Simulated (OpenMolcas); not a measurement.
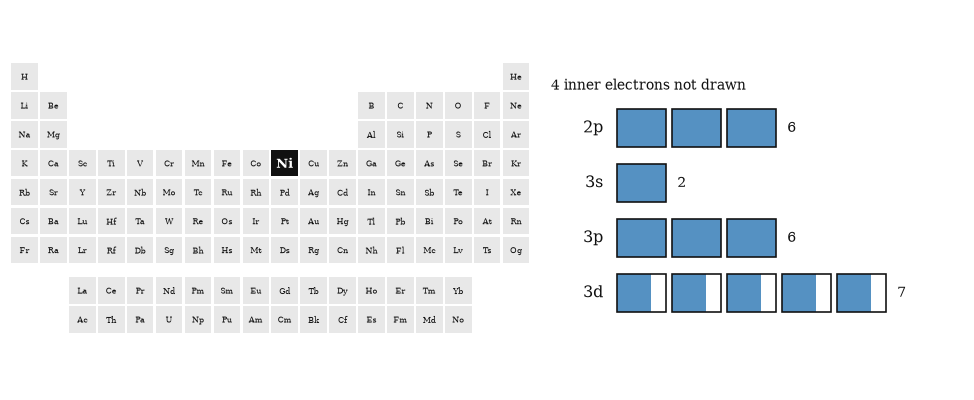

Left, the place of nickel in the periodic table; right, the outer shells of the leading configuration of the lowest level: a box for each of the 2l + 1 orbitals, shaded by the share of the shell that is filled, with the electron count at the right.

## Multiconfigurational calculation: Ni³⁺ complex (part 1 of 2)

- system: Ni³⁺ with 6 ligands (Cl; octahedron, 2.446 Å), embedded in Cs2ZrCl6 by model potentials and point charges, whose field is part of the energies.
- method: state-averaged CASSCF, active space 7 electrons in the shell 3d, basis ANO-RCC-VTZP on the metal and ANO-RCC-VDZP on the ligands, DKH2 scalar Hamiltonian, spin-orbit coupling by RASSI with atomic mean-field integrals (OpenMolcas)

## The input
```
&GATEWAY
Basis set
Ni.ANO-RCC-VTZP.
Ni1 0.0 0.0 0.0 Angstrom
End of basis
Basis set
Cl.ANO-RCC-VDZP.
L1 2.446000 0.000000 0.000000 Angstrom
L2 0.000000 2.446000 0.000000 Angstrom
L3 0.000000 0.000000 2.446000 Angstrom
End of basis
Basis set
Cs.EMB-AIMP.Seijo.0s.0s.ECP.Cs2ZrCl6.
PseudoCharge
* 4 symmetry-unique lattice sites within 7.6 angstrom
End of basis
Basis set
Cl.EMB-AIMP.Seijo.0s.0s.ECP.Cs2ZrCl6.
PseudoCharge
* 12 symmetry-unique lattice sites within 7.6 angstrom
End of basis
Basis set
Zr.EMB-AIMP.Seijo.0s.0s.ECP.Cs2ZrCl6.
PseudoCharge
* 6 symmetry-unique lattice sites within 7.6 angstrom
End of basis
Symmetry
XYZ
AngMom=0.0 0.0 0.0
AMFI
RICD
XField
1385 Angstrom 0
* Evjen-weighted lattice charges
&SEWARD
&RASSCF
FileOrb=start.orb
Symmetry=1
Spin=4
nActEl=7 0 0
Inactive=30 33
Ras2=5 0
CIRoot=10 10 1
SDav=10
CIMx=300
Iter=150 100
PrWF=0.3
OrbListing=Nothing
MaxOrb=0
LevShft=1.0
>>> COPY $Project.JobIph JOB001
&RASSCF
FileOrb=start.orb
Symmetry=1
Spin=2
nActEl=7 0 0
Inactive=30 33
Ras2=5 0
CIRoot=40 40 1
SDav=40
CIMx=300
Iter=150 100
PrWF=0.3
OrbListing=Nothing
MaxOrb=0
LevShft=1.0
>>> COPY $Project.JobIph JOB002
&RASSI
NrOfJobIphs=2 10 40
1 2 3 4 5 6 7 8 9 10
1 2 3 4 5 6 7 8 9 10 11 12 13 14 15 16 17 18 19 20 21 22 23 24 25 26 27
28 29 30 31 32 33 34 35 36 37 38 39 40
IphNames
JOB001
JOB002
EJob
SpinOrbit
DIPRint=1.0
SOCoupling=1000.0
Subsets=2
Property=9
'ANGMOM' 1 'ANGMOM' 2 'ANGMOM' 3 'MLTPL  1' 1 'MLTPL  1' 2 'MLTPL  1' 3
'AMFI' 1 'AMFI' 2 'AMFI' 3
SOProperty=3
'ANGMOM' 1 'ANGMOM' 2 'ANGMOM' 3
```

The file start.orb holds starting orbitals from an earlier step. A driver script formed the levels outside the program, from RASSI's spin-orbit matrix and the active-space energies, averaged over the components of each term or state.

Launched with:
```bash
OMP_NUM_THREADS=1 MOLCAS_MEM=2457 MOLCAS_PROJECT=a pymolcas a.inp > a.log  # once for each step of the input, in one work folder
```

## The program's output (extracts)
```
--- SEWARD ---
Basis set label: NI.ANO-RCC...6S5P3D2F1G.

      Electronic valence basis set:
      ------------------
      Associated Effective Charge  28.000000 au
      Associated Actual Charge     28.000000 au
      Nuclear Model: Point charge

      Shell  nPrim  nBasis  Cartesian Spherical Contaminant
         s      21       6        X
         p      15       5        X
         d      10       3                 X
         f       6       2                 X
         g       4       1                 X
                  Relativistic Douglas-Kroll-Hess integrals:
                    - DKH order of Hamiltonian: 2
                    - DKH order of Properties : 0
                  Atomic mean-field integrals
--- RASSCF ---
Wave function specifications:
      -----------------------------

      Number of closed shell electrons         126
      Number of electrons in active shells       7
      Max number of holes in RAS1 space          0
      Max nr of electrons in RAS3 space          0
      Number of inactive orbitals               63
      Number of active orbitals                  5
      Number of secondary orbitals              99
      Spin quantum number                      1.5
      State symmetry                             1
Orbital specifications:
      -----------------------

      Symmetry species                           1   2
                                                ag  au
      Frozen orbitals                            0   0
      Inactive orbitals                         30  33
      Active orbitals                            5   0
      RAS1 orbitals                              0   0
      RAS2 orbitals                              5   0
      RAS3 orbitals                              0   0
      Secondary orbitals                        49  50
      Deleted orbitals                           0   0
      Number of basis functions                 84  83
      Number of CSFs                            10
      Number of root(s) required                10
      Iter CI   SX   CI       RASSCF       Energy    max ROT     max BLB   max BLB  Level Ln srch  Step   QN
          iter iter root      energy       change     param      element    value   shift minimum  type update
 Nr of preliminary CI iterations:   1
      Total energies have been shifted. Add                -4000.00 au
        1   1   12    0  -283.82386737    0.00E+00  -8.57E-02   33  39 1  5.72E-01*  2.03   0.00    SX    NO
        2   1   13    0  -284.45001385   -6.26E-01* -6.35E-02   11  34 2  2.12E-01*  1.58   0.00    SX    NO
        3   1   13    0  -284.65153907   -2.02E-01* -5.76E-02   11  34 2  1.38E-01*  1.45   0.00    SX    NO
        4   1   13    0  -284.72177377   -7.02E-02* -4.02E-02   11  34 2  8.31E-02*  1.34   0.00    SX    NO
        5   1   12    0  -284.74830029   -2.65E-02* -4.56E-02   33  36 2  5.09E-02*  1.28   2.44    LS   YES
        6   1   12    0  -284.76229330   -1.40E-02*  2.17E-02   31  37 1 -1.67E-02*  1.22   1.27    QN   YES
        7   1   12    0  -284.76706112   -4.77E-03*  1.72E-02   31  37 1 -1.04E-02*  1.21   1.86    LS   YES
        8   1   12    0  -284.76835465   -1.29E-03*  3.67E-03    6  46 2 -8.99E-03*  1.20   1.09    QN   YES
        9   1   11    0  -284.76938240   -1.03E-03*  2.14E-03   13  35 2  4.55E-03*  1.21   1.59    LS   YES
       10   1   11    0  -284.76954806   -1.66E-04* -4.36E-03   33  45 1  3.45E-03*  1.21   1.02    QN   YES
        ...
       20   1    7    0  -284.76987240   -5.49E-08* -1.12E-04    3  57 1  7.53E-05   1.21   1.02    QN   YES
       21   1    7    0  -284.76987244   -3.50E-08* -7.47E-05   33  81 2 -2.31E-05   1.21   1.71    QN   YES
       22   1    6    0  -284.76987245   -1.32E-08* -1.76E-05   35  41 1 -1.35E-05   1.21   1.19    QN   YES
       23   1    5    0  -284.76987245   -1.61E-09  -1.17E-05   35  41 1 -8.68E-06   1.21   1.72    QN   YES
      Convergence after 23 iterations
       24   1    5    0  -284.76987245   -4.57E-10  -1.17E-05   13  35 2  2.56E-06   1.21   1.72    QN   YES
      Natural orbitals and occupation numbers for root  1
      sym 1:   1.881793   1.118207   1.000000   1.881793   1.118207
      Natural orbitals and occupation numbers for root  2
      sym 1:   1.000000   1.881769   1.118231   1.881769   1.118231
      Natural orbitals and occupation numbers for root  3
      sym 1:   1.880283   1.880283   1.119717   1.119717   1.000000
::    RASSCF root number  1 Total energy:  -4284.81711170
::    RASSCF root number  2 Total energy:  -4284.81711170
::    RASSCF root number  3 Total energy:  -4284.81711170
::    RASSCF root number  4 Total energy:  -4284.78922079
::    RASSCF root number  5 Total energy:  -4284.78922079
::    RASSCF root number  6 Total energy:  -4284.78922079
::    RASSCF root number  7 Total energy:  -4284.74931838
::    RASSCF root number  8 Total energy:  -4284.71013623
::    RASSCF root number  9 Total energy:  -4284.71013623
::    RASSCF root number 10 Total energy:  -4284.71013623
--- RASSCF ---
Wave function specifications:
      -----------------------------

      Number of closed shell electrons         126
      Number of electrons in active shells       7
      Max number of holes in RAS1 space          0
      Max nr of electrons in RAS3 space          0
      Number of inactive orbitals               63
      Number of active orbitals                  5
      Number of secondary orbitals              99
      Spin quantum number                      0.5
      State symmetry                             1
Orbital specifications:
      -----------------------

      Symmetry species                           1   2
                                                ag  au
      Frozen orbitals                            0   0
      Inactive orbitals                         30  33
      Active orbitals                            5   0
      RAS1 orbitals                              0   0
      RAS2 orbitals                              5   0
      RAS3 orbitals                              0   0
      Secondary orbitals                        49  50
      Deleted orbitals                           0   0
      Number of basis functions                 84  83
      Number of CSFs                            40
      Number of root(s) required                40
      Iter CI   SX   CI       RASSCF       Energy    max ROT     max BLB   max BLB  Level Ln srch  Step   QN
          iter iter root      energy       change     param      element    value   shift minimum  type update
 Nr of preliminary CI iterations:   1
      Total energies have been shifted. Add                -4000.00 au
        1   1   10    0  -284.64540598    0.00E+00   1.38E-02   32  38 1 -1.86E-02*  1.22   0.00    SX    NO
        2   1   10    0  -284.64707985   -1.67E-03* -1.16E-02   32  38 1 -9.26E-03*  1.21   0.00    SX    NO
        3   1   11    0  -284.64806189   -9.82E-04*  8.82E-03   32  38 1 -7.98E-03*  1.21   0.00    SX    NO
        4   1   10    0  -284.64867817   -6.16E-04*  7.23E-03   32  38 1 -5.30E-03*  1.20   0.00    SX    NO
        5   1   10    0  -284.64907580   -3.98E-04*  1.03E-02   32  38 1 -4.38E-03*  1.20   2.50    LS   YES
        6   1   10    0  -284.64949658   -4.21E-04*  1.45E-02   22  36 1 -3.28E-03*  1.19   2.50    LS   YES
        7   1   10    0  -284.64979369   -2.97E-04*  5.46E-03   22  36 1 -3.59E-03*  1.18   1.37    QN   YES
        8   1    9    0  -284.64984615   -5.25E-05* -1.57E-03   22  36 1 -2.27E-03*  1.18   1.07    QN   YES
        9   1    9    0  -284.64985866   -1.25E-05* -1.02E-03   22  36 1 -1.50E-03*  1.18   1.56    QN   YES
       10   1    8    0  -284.64986531   -6.65E-06*  3.41E-04   22  36 1 -4.20E-04*  1.18   1.25    QN   YES
       11   1    8    0  -284.64986605   -7.39E-07*  8.54E-05   27  36 2  1.29E-04*  1.18   1.28    QN   YES
       12   1    7    0  -284.64986620   -1.45E-07*  4.20E-05   27  36 2  7.30E-05   1.18   1.51    QN   YES
       13   1    7    0  -284.64986624   -4.58E-08* -2.76E-05   23  39 1 -2.79E-05   1.18   1.26    QN   YES
       14   1    6    0  -284.64986625   -6.71E-09   1.44E-05   31  36 2 -1.13E-05   1.18   1.35    QN   YES
      Convergence after 14 iterations
       15   1    6    0  -284.64986625   -1.40E-09   1.44E-05   31  36 2 -5.30E-06   1.18   1.35    QN   YES
      Natural orbitals and occupation numbers for root  1
      sym 1:   0.130394   1.940316   1.940682   1.975476   1.013132
      Natural orbitals and occupation numbers for root  2
      sym 1:   1.013132   1.964000   1.963634   1.928839   0.130394
      Natural orbitals and occupation numbers for root  3
      sym 1:   0.491815   1.855871   1.135263   1.856001   1.661050
::    RASSCF root number  1 Total energy:  -4284.74241923
::    RASSCF root number  2 Total energy:  -4284.74241923
::    RASSCF root number  3 Total energy:  -4284.73341187
::    RASSCF root number  4 Total energy:  -4284.73341187
::    RASSCF root number  5 Total energy:  -4284.73341187
::    RASSCF root number  6 Total energy:  -4284.72606233
::    RASSCF root number  7 Total energy:  -4284.72606233
::    RASSCF root number  8 Total energy:  -4284.72606233
::    RASSCF root number  9 Total energy:  -4284.70823350
::    RASSCF root number 10 Total energy:  -4284.70823350
::    RASSCF root number 11 Total energy:  -4284.70823350
::    RASSCF root number 12 Total energy:  -4284.69759106
::    RASSCF root number 13 Total energy:  -4284.69673187
::    RASSCF root number 14 Total energy:  -4284.69673187
::    RASSCF root number 15 Total energy:  -4284.69673187
::    RASSCF root number 16 Total energy:  -4284.67973316
::    RASSCF root number 17 Total energy:  -4284.67973316
::    RASSCF root number 18 Total energy:  -4284.67973316
::    RASSCF root number 19 Total energy:  -4284.66712291
::    RASSCF root number 20 Total energy:  -4284.66712291
::    RASSCF root number 21 Total energy:  -4284.65201167
::    RASSCF root number 22 Total energy:  -4284.65201167
::    RASSCF root number 23 Total energy:  -4284.65201167
::    RASSCF root number 24 Total energy:  -4284.64906828
::    RASSCF root number 25 Total energy:  -4284.64906828
::    RASSCF root number 26 Total energy:  -4284.64906828
::    RASSCF root number 27 Total energy:  -4284.63886620
::    RASSCF root number 28 Total energy:  -4284.63886620
::    RASSCF root number 29 Total energy:  -4284.61369761
::    RASSCF root number 30 Total energy:  -4284.61369761
```

(Continued in part 2.) Outcome of the run: converged.

Cost: the OpenMolcas run behind this (15 atoms in its input) took 50 s (wall time) on one thread of Arm Neoverse V1. The host was shared, so the time is rough.
